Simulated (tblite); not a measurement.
# Run report: C3H9ClOSi, geometry relaxation (part 1 of 2)

- system: C3H9ClOSi
- method: GFN2-xTB geometry optimisation, gas phase (tblite 0.8.0)

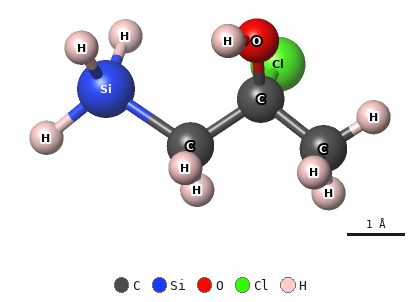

The input geometry (ball-and-stick view, seen at a tilt). Bond lengths as drawn: C–C 1.46 to 1.49 Å, C–Cl 1.75 Å, C–H 1.03 to 1.05 Å, C–O 1.39 Å, C–Si 1.85 Å, H–O 0.95 Å and H–Si 1.42 to 1.43 Å.

The input:
```
{"job": {"kind": "relax", "xc": "GFN2-xTB", "basis": "xTB"}, "charge": 0, "multiplicity": 1}
C      1.323710    -1.168318    -0.493203
C      0.108775    -1.619405    -1.158941
C      0.955787     0.010682     0.331797
Si     2.416631     0.675113     1.245891
O      1.792354    -2.207063     0.298971
Cl     2.487299    -0.722607    -1.717231
H     -0.626879    -1.863219    -0.452973
H     -0.263578    -0.861813    -1.779000
H      0.321570    -2.474312    -1.716221
H      0.574427     0.735660    -0.298360
H      0.214093    -0.300952     0.995811
H      2.628107    -0.115269     2.419145
H      2.169834     2.018272     1.630388
H      3.578256     0.595271     0.410950
H      1.560580    -2.371638     1.209497
```

The first line tells a small driver script what to run in tblite; the rest is the geometry in Å.

Hardware: 1 CPU thread, shared host.

Command:
```bash
OMP_NUM_THREADS=1 python <driver script> task.json out
```

Log:
```
step      E/eV     max force
  0    -580.46803    2.604
  1    -580.82226    1.463
  2    -581.04077    0.711
  3    -581.08672    0.460
  4    -581.12759    0.443
  5    -581.15993    0.357
  6    -581.17877    0.336
  7    -581.18973    0.279
  8    -581.19847    0.204
  9    -581.20589    0.206
 10    -581.21238    0.195
 11    -581.21740    0.178
 12    -581.22135    0.156
 13    -581.22460    0.149
 14    -581.22717    0.145
 15    -581.22917    0.126
 16    -581.23075    0.098
 17    -581.23194    0.066
 18    -581.23277    0.076
 19    -581.23340    0.068
 20    -581.23394    0.063
 21    -581.23441    0.066
 22    -581.23474    0.039
 23    -581.23498    0.045
 24    -581.23527    0.049
 25    -581.23568    0.080
 26    -581.23621    0.090
 27    -581.23676    0.060
 28    -581.23725    0.059
 29    -581.23779    0.063
 30    -581.23854    0.116
 31    -581.23945    0.131
 32    -581.24031    0.091
 33    -581.24105    0.072
 34    -581.24187    0.074
 35    -581.24310    0.138
 36    -581.24470    0.169
 37    -581.24596    0.114
 38    -581.24651    0.039
 39    -581.24676    0.045
 40    -581.24705    0.053
 41    -581.24740    0.052
 42    -581.24773    0.044
 43    -581.24800    0.044
 44    -581.24825    0.050
 45    -581.24854    0.062
 46    -581.24885    0.047
 47    -581.24912    0.045
 48    -581.24941    0.047
 49    -581.24982    0.087
 50    -581.25042    0.112
 51    -581.25108    0.105
 52    -581.25173    0.070
 53    -581.25228    0.104
 54    -581.25304    0.077
 55    -581.25403    0.096
 56    -581.25506    0.067
 57    -581.25564    0.079
 58    -581.25576    0.152
 59    -581.25640    0.074
 60    -581.25683    0.068
 61    -581.25765    0.082
 62    -581.25794    0.043
 63    -581.25821    0.076
 64    -581.25847    0.044
 65    -581.25877    0.032
 66    -581.25923    0.090
 67    -581.25940    0.026
 68    -581.25949    0.042
 69    -581.25966    0.069
 70    -581.25986    0.087
 71    -581.26021    0.108
 72    -581.26064    0.101
 73    -581.26109    0.191
 74    -581.26137    0.122
 75    -581.26148    0.360
 76    -581.26251    0.124
 77    -581.26309    0.120
 78    -581.26169    0.885
 79    -581.26600    0.088
 80    -581.26879    0.129
 81    -581.25793    0.532
 82    -581.26844    0.194
 83    -581.26265    1.298
 84    -581.27310    0.215
 85    -581.27709    0.276
 86    -581.25528    0.800
 87    -581.27582    0.387
 88    -581.27780    1.391
 89    -581.29259    0.343
 90    -581.30676    0.347
 91    -581.31467    1.414
 92    -581.33164    0.339
 93    -581.34299    0.332
 94    -581.34210    1.260
 95    -581.35707    0.301
 96    -581.36262    0.298
 97    -581.37237    1.233
 98    -581.39035    0.256
 99    -581.40143    0.215
100    -581.41695    0.481
101    -581.42168    0.180
102    -581.42734    0.175
103    -581.43639    0.154
104    -581.44053    0.165
105    -581.44445    0.163
106    -581.44726    0.142
107    -581.44861    0.088
108    -581.44953    0.119
109    -581.45029    0.115
110    -581.45104    0.055
111    -581.45157    0.050
112    -581.45178    0.049
113    -581.45208    0.038
114    -581.45223    0.029
115    -581.45231    0.020
116    -581.45238    0.019
117    -581.45246    0.021
118    -581.45253    0.029
119    -581.45259    0.024
120    -581.45263    0.011
121    -581.45265    0.015
122    -581.45267    0.015
123    -581.45270    0.020
124    -581.45273    0.016
125    -581.45277    0.017
126    -581.45280    0.016
127    -581.45283    0.021
128    -581.45286    0.022
129    -581.45290    0.015
130    -581.45292    0.010
131    -581.45294    0.011
132    -581.45297    0.017
133    -581.45300    0.017
134    -581.45302    0.010
135    -581.45303    0.009
136    -581.45304    0.007
```

Trajectory as extended XYZ (Å, eV, eV/Å), 29 frames, from step=0 to step=136:
```
15
Properties=species:S:1:pos:R:3:forces:R:3 step=0 energy=-580.46803
C     1.3237   -1.1683   -0.4932   -0.2480  -0.0300   1.7620
C     0.1088   -1.6194   -1.1589   -0.7700  -0.3100  -0.8530
C     0.9558    0.0107    0.3318    1.2680   0.0030   0.3190
Si    2.4166    0.6751    1.2459    0.9810   0.0990   0.2480
O     1.7924   -2.2071    0.2990    2.0320  -1.4280  -0.7840
Cl    2.4873   -0.7226   -1.7172    0.7830  -0.0970  -0.3730
H    -0.6269   -1.8632   -0.4530   -1.0940  -0.3900   1.0900
H    -0.2636   -0.8618   -1.7790   -0.6310   1.0020  -1.0860
H     0.3216   -2.4743   -1.7162    0.2060  -1.4970  -1.1430
H     0.5744    0.7357   -0.2984   -0.9250   1.5640  -1.1980
H     0.2141   -0.3010    0.9958   -1.3630  -0.3710   1.1180
H     2.6281   -0.1153    2.4191    0.0950  -0.4520   0.6820
H     2.1698    2.0183    1.6304   -0.2330   0.9240   0.2660
H     3.5783    0.5953    0.4109    0.4840   0.0570  -0.2210
H     1.5606   -2.3716    1.2095   -0.5830   0.9250   0.1740
15
Properties=species:S:1:pos:R:3:forces:R:3 step=5 energy=-581.15993
C     1.3071   -1.2111   -0.4594   -0.0760   0.2990  -0.0310
C     0.0562   -1.6671   -1.1969    0.1210  -0.0100   0.0360
C     0.9606    0.0284    0.3652    0.3090  -0.1710  -0.0550
Si    2.4934    0.7071    1.2940   -0.1120  -0.1350  -0.1050
O     1.9093   -2.2458    0.2712   -0.0830   0.2950  -0.1380
Cl    2.5236   -0.7553   -1.7068   -0.0610  -0.0900   0.0100
H    -0.6941   -1.8954   -0.4396   -0.1050  -0.1520  -0.2330
H    -0.2961   -0.8521   -1.8324   -0.0140  -0.2900   0.0300
H     0.2981   -2.5446   -1.7885   -0.2230  -0.0450  -0.0640
H     0.5449    0.7772   -0.3177    0.1030  -0.1200   0.1900
H     0.1594   -0.2735    1.0475    0.0670   0.1750   0.0370
H     2.6431   -0.1502    2.4833    0.0710   0.1410  -0.0380
H     2.1575    2.0874    1.6561    0.0880  -0.0750   0.0500
H     3.6438    0.6087    0.3946   -0.0490   0.1260   0.2720
H     1.5343   -2.2833    1.1558   -0.0350   0.0520   0.0410
15
Properties=species:S:1:pos:R:3:forces:R:3 step=10 energy=-581.21238
C     1.2954   -1.1986   -0.4700   -0.0200  -0.1430  -0.1240
C     0.0497   -1.6895   -1.2045   -0.0810  -0.0380  -0.0490
C     0.9820    0.0236    0.3693   -0.1610   0.0430  -0.1020
Si    2.4939    0.6990    1.2997    0.0450   0.0460   0.0680
O     1.9189   -2.2085    0.2660   -0.0370  -0.0490   0.0800
Cl    2.5199   -0.7704   -1.7188   -0.1120   0.0410  -0.0350
H    -0.7278   -1.9377   -0.4818    0.0360  -0.0240  -0.0050
H    -0.3148   -0.8973   -1.8520   -0.0420  -0.0160  -0.0410
H     0.2578   -2.5689   -1.8103    0.0950   0.0160   0.0640
H     0.5642    0.7787   -0.2908    0.0220   0.1530  -0.0640
H     0.1779   -0.2366    1.0645    0.0530  -0.0510   0.0250
H     2.6640   -0.1271    2.4937    0.0450  -0.0280   0.1130
H     2.1747    2.0758    1.6721   -0.0090   0.0180   0.0530
H     3.6612    0.6413    0.4466    0.1730   0.0430  -0.0100
H     1.5238   -2.2533    1.1428   -0.0070  -0.0110   0.0250
15
Properties=species:S:1:pos:R:3:forces:R:3 step=15 energy=-581.22917
C     1.2786   -1.2032   -0.4846   -0.0090   0.0660   0.0740
C     0.0361   -1.7061   -1.2169    0.0010  -0.0060   0.0190
C     0.9809    0.0312    0.3521    0.0790   0.0580   0.0800
Si    2.5041    0.6941    1.3057    0.0510   0.0130   0.0110
O     1.9058   -2.2021    0.2703   -0.0470  -0.0250  -0.0490
Cl    2.4882   -0.7671   -1.7391   -0.0080   0.0000  -0.0370
H    -0.7381   -1.9648   -0.4974   -0.0140  -0.0100   0.0440
H    -0.3363   -0.9237   -1.8723   -0.0250  -0.0240  -0.0160
H     0.2666   -2.5860   -1.8103    0.0660  -0.0290  -0.0040
H     0.5772    0.8117   -0.2935   -0.0010  -0.0560   0.0100
H     0.1972   -0.2325    1.0699   -0.0360   0.0300  -0.0760
H     2.6839   -0.1177    2.5187   -0.0150   0.0100  -0.0590
H     2.1801    2.0709    1.6942   -0.0170  -0.0590   0.0080
H     3.7025    0.6689    0.4799   -0.0070  -0.0030   0.0350
H     1.5141   -2.2432    1.1498   -0.0180   0.0350  -0.0380
15
Properties=species:S:1:pos:R:3:forces:R:3 step=20 energy=-581.23394
C     1.2725   -1.1961   -0.4844   -0.0030   0.0050  -0.0200
C     0.0319   -1.7108   -1.2154    0.0160   0.0160   0.0100
C     0.9897    0.0396    0.3557   -0.0100  -0.0420  -0.0410
Si    2.5164    0.6956    1.3098   -0.0410  -0.0310  -0.0360
O     1.8911   -2.2058    0.2619    0.0070   0.0130  -0.0140
Cl    2.4741   -0.7650   -1.7518    0.0080   0.0070   0.0120
H    -0.7405   -1.9762   -0.4945    0.0210  -0.0070  -0.0010
H    -0.3498   -0.9409   -1.8809   -0.0180  -0.0180   0.0100
H     0.2860   -2.5909   -1.8027    0.0000   0.0110   0.0410
H     0.5843    0.8148   -0.2937    0.0350   0.0190  -0.0100
H     0.1941   -0.2221    1.0594   -0.0090   0.0320   0.0240
H     2.6879   -0.1179    2.5176    0.0030  -0.0430   0.0040
H     2.1764    2.0615    1.7060   -0.0130   0.0330   0.0230
H     3.7203    0.6765    0.4950    0.0040  -0.0070  -0.0030
H     1.5068   -2.2319    1.1445    0.0000   0.0110   0.0010
15
Properties=species:S:1:pos:R:3:forces:R:3 step=25 energy=-581.23568
C     1.2706   -1.1922   -0.4876    0.0120  -0.0150  -0.0160
C     0.0321   -1.7111   -1.2129   -0.0200  -0.0280  -0.0050
C     0.9893    0.0406    0.3513   -0.0160   0.0530   0.0090
Si    2.5126    0.6913    1.3074    0.0390   0.0330   0.0620
O     1.8878   -2.2038    0.2567    0.0160   0.0090   0.0280
Cl    2.4733   -0.7606   -1.7539    0.0030   0.0120   0.0010
H    -0.7347   -1.9816   -0.4888   -0.0010   0.0010   0.0210
H    -0.3616   -0.9507   -1.8815    0.0020  -0.0040   0.0010
H     0.2947   -2.5940   -1.7899   -0.0150  -0.0150  -0.0200
H     0.5978    0.8210   -0.2994   -0.0070   0.0190  -0.0240
H     0.1906   -0.2078    1.0576   -0.0040   0.0050  -0.0270
H     2.6883   -0.1316    2.5113   -0.0110  -0.0160  -0.0240
H     2.1715    2.0586    1.7153    0.0060  -0.0500  -0.0040
H     3.7231    0.6761    0.5006   -0.0190   0.0000  -0.0040
H     1.5055   -2.2238    1.1404    0.0140  -0.0040   0.0030
15
Properties=species:S:1:pos:R:3:forces:R:3 step=30 energy=-581.23854
C     1.2690   -1.1830   -0.4935   -0.0010   0.0250   0.0470
C     0.0300   -1.7226   -1.2076    0.0310   0.0270   0.0300
C     0.9895    0.0598    0.3391    0.0290  -0.0380  -0.0230
Si    2.5139    0.6850    1.3183   -0.0460  -0.0670  -0.0830
O     1.8938   -2.1874    0.2564    0.0300   0.0300   0.0060
Cl    2.4722   -0.7479   -1.7554   -0.0200  -0.0140  -0.0410
H    -0.7235   -1.9919   -0.4687   -0.0060  -0.0100  -0.0050
H    -0.3815   -0.9742   -1.8792    0.0190  -0.0030   0.0060
H     0.2968   -2.6096   -1.7780   -0.0150   0.0170   0.0050
H     0.6210    0.8437   -0.3222   -0.0090  -0.0120   0.0150
H     0.1813   -0.1751    1.0386   -0.0240   0.0090  -0.0470
H     2.6843   -0.1731    2.4945   -0.0080  -0.0140   0.0310
H     2.1642    2.0407    1.7378    0.0080   0.0340   0.0510
H     3.7197    0.6764    0.5074    0.0210   0.0150  -0.0120
H     1.5102   -2.2105    1.1389   -0.0090   0.0010   0.0190
15
Properties=species:S:1:pos:R:3:forces:R:3 step=35 energy=-581.24310
C     1.2719   -1.1679   -0.4951    0.0120  -0.0430  -0.0810
C     0.0339   -1.7331   -1.1882   -0.0330  -0.0390  -0.0140
C     0.9892    0.0827    0.3140   -0.0690   0.0310   0.0110
Si    2.5063    0.6610    1.3178    0.0590   0.0770   0.0970
O     1.9190   -2.1483    0.2684    0.0260   0.0190   0.0170
Cl    2.4587   -0.7373   -1.7767   -0.0270  -0.0480  -0.0070
H    -0.7076   -2.0078   -0.4386   -0.0070   0.0160   0.0020
H    -0.3982   -1.0043   -1.8683    0.0230   0.0410   0.0420
H     0.2968   -2.6231   -1.7554    0.0430  -0.0070   0.0180
H     0.6510    0.8722   -0.3550    0.0140   0.0060  -0.0460
H     0.1541   -0.1267    0.9871   -0.0270  -0.0260   0.0340
H     2.6706   -0.2353    2.4724   -0.0150   0.0410  -0.0410
H     2.1621    2.0085    1.7905    0.0340  -0.0800   0.0050
H     3.7177    0.6827    0.5112   -0.0220   0.0020   0.0090
H     1.5153   -2.1930    1.1425   -0.0120   0.0090  -0.0450
15
Properties=species:S:1:pos:R:3:forces:R:3 step=40 energy=-581.24705
C     1.2736   -1.1575   -0.5024   -0.0030   0.0200   0.0330
C     0.0349   -1.7468   -1.1723    0.0100   0.0080   0.0110
C     0.9829    0.1038    0.2945    0.0320   0.0030  -0.0080
Si    2.5027    0.6483    1.3243   -0.0350  -0.0170  -0.0290
O     1.9464   -2.1094    0.2768    0.0050  -0.0020  -0.0150
Cl    2.4406   -0.7430   -1.8008    0.0060  -0.0110  -0.0190
H    -0.6981   -2.0183   -0.4139   -0.0030  -0.0070   0.0070
H    -0.4054   -1.0196   -1.8488   -0.0040  -0.0050   0.0010
H     0.3066   -2.6373   -1.7338    0.0000  -0.0060   0.0010
H     0.6783    0.8944   -0.3899   -0.0060  -0.0010   0.0020
H     0.1280   -0.0927    0.9492    0.0370   0.0060  -0.0080
H     2.6566   -0.2775    2.4508    0.0020  -0.0060   0.0200
H     2.1682    1.9740    1.8417   -0.0030   0.0460   0.0280
H     3.7122    0.6895    0.5165   -0.0150  -0.0050  -0.0020
H     1.5135   -2.1774    1.1347   -0.0240  -0.0230  -0.0210
15
Properties=species:S:1:pos:R:3:forces:R:3 step=45 energy=-581.24854
C     1.2772   -1.1508   -0.5046    0.0100  -0.0110  -0.0410
C     0.0370   -1.7510   -1.1614   -0.0070   0.0010  -0.0100
C     0.9879    0.1158    0.2821   -0.0140  -0.0030   0.0040
Si    2.4949    0.6474    1.3292    0.0410   0.0280   0.0370
O     1.9585   -2.0937    0.2772    0.0090   0.0080   0.0150
Cl    2.4343   -0.7511   -1.8177   -0.0020   0.0020   0.0110
H    -0.6939   -2.0243   -0.4007    0.0260   0.0060   0.0070
H    -0.4094   -1.0283   -1.8387   -0.0150  -0.0100  -0.0080
H     0.3119   -2.6422   -1.7215   -0.0120   0.0070   0.0090
H     0.6871    0.9043   -0.4058    0.0070   0.0070   0.0000
H     0.1319   -0.0774    0.9337   -0.0250   0.0030   0.0090
H     2.6498   -0.2929    2.4461   -0.0130   0.0200  -0.0090
H     2.1713    1.9703    1.8710   -0.0030  -0.0220  -0.0140
H     3.7011    0.6898    0.5178    0.0110   0.0070  -0.0050
H     1.5013   -2.1856    1.1200   -0.0150  -0.0430  -0.0070
15
Properties=species:S:1:pos:R:3:forces:R:3 step=50 energy=-581.25042
C     1.2831   -1.1451   -0.5106   -0.0170   0.0160   0.0750
C     0.0392   -1.7506   -1.1564    0.0120  -0.0110   0.0240
C     0.9936    0.1237    0.2775    0.0000   0.0110   0.0030
Si    2.4984    0.6557    1.3369   -0.0560  -0.0520  -0.0820
O     1.9688   -2.0820    0.2790    0.0010   0.0020  -0.0130
Cl    2.4334   -0.7577   -1.8271    0.0210   0.0220   0.0090
H    -0.6786   -2.0237   -0.3847   -0.0280   0.0060   0.0190
H    -0.4206   -1.0379   -1.8356    0.0120   0.0040   0.0190
H     0.3110   -2.6448   -1.7112    0.0080  -0.0210  -0.0200
H     0.6950    0.9117   -0.4126    0.0150   0.0050   0.0160
H     0.1346   -0.0680    0.9276    0.0090   0.0030  -0.0230
H     2.6395   -0.2897    2.4474    0.0100  -0.0060   0.0240
H     2.1702    1.9725    1.8862    0.0000   0.0110  -0.0170
H     3.6976    0.6930    0.5151    0.0250   0.0210   0.0160
H     1.4760   -2.2267    1.0949   -0.0130  -0.0110  -0.0490
15
Properties=species:S:1:pos:R:3:forces:R:3 step=55 energy=-581.25403
C     1.2889   -1.1319   -0.5102    0.0080  -0.0090  -0.0750
C     0.0452   -1.7586   -1.1354   -0.0130  -0.0020   0.0050
C     0.9956    0.1431    0.2625   -0.0030  -0.0160  -0.0150
Si    2.4912    0.6495    1.3340    0.0620   0.0190   0.0710
O     1.9907   -2.0503    0.2852   -0.0230  -0.0130   0.0480
Cl    2.4333   -0.7560   -1.8371   -0.0140   0.0240   0.0150
H    -0.6597   -2.0236   -0.3474   -0.0150  -0.0250  -0.0210
H    -0.4332   -1.0575   -1.8144    0.0250   0.0110   0.0210
H     0.3135   -2.6559   -1.6907    0.0040   0.0200   0.0440
H     0.7208    0.9348   -0.4306   -0.0240   0.0150  -0.0280
H     0.1279   -0.0397    0.8999   -0.0390   0.0160   0.0110
H     2.6226   -0.2999    2.4434    0.0140  -0.0060  -0.0160
H     2.1698    1.9600    1.9092   -0.0040  -0.0080  -0.0510
H     3.6969    0.7071    0.5203   -0.0010   0.0010   0.0250
H     1.4375   -2.2908    1.0378    0.0230  -0.0260  -0.0330
15
Properties=species:S:1:pos:R:3:forces:R:3 step=60 energy=-581.25683
C     1.2926   -1.1281   -0.5111    0.0000   0.0060   0.0470
C     0.0469   -1.7590   -1.1250    0.0110   0.0090  -0.0010
C     0.9995    0.1482    0.2608   -0.0060   0.0150   0.0180
Si    2.4963    0.6542    1.3368   -0.0210   0.0050  -0.0020
O     1.9940   -2.0458    0.2889   -0.0400   0.0070   0.0500
Cl    2.4388   -0.7479   -1.8313   -0.0200   0.0000  -0.0260
H    -0.6538   -2.0227   -0.3326   -0.0060  -0.0130  -0.0190
H    -0.4352   -1.0605   -1.8023    0.0010   0.0200  -0.0130
H     0.3155   -2.6572   -1.6764    0.0000  -0.0130   0.0030
H     0.7241    0.9427   -0.4311    0.0040  -0.0250  -0.0140
H     0.1295   -0.0318    0.8978   -0.0010   0.0100   0.0010
H     2.6203   -0.2847    2.4526    0.0190  -0.0290   0.0000
H     2.1653    1.9702    1.8891   -0.0030   0.0290  -0.0140
H     3.7048    0.7177    0.5289    0.0110  -0.0150   0.0140
H     1.4023   -2.3649    0.9814    0.0520  -0.0050  -0.0430
```

Cost: the GFN2-xTB geometry optimisation behind this (15 atoms in its input) took 3 s (wall time) on one thread of Arm Neoverse V2. The machine was shared with other jobs, which can slow a run.
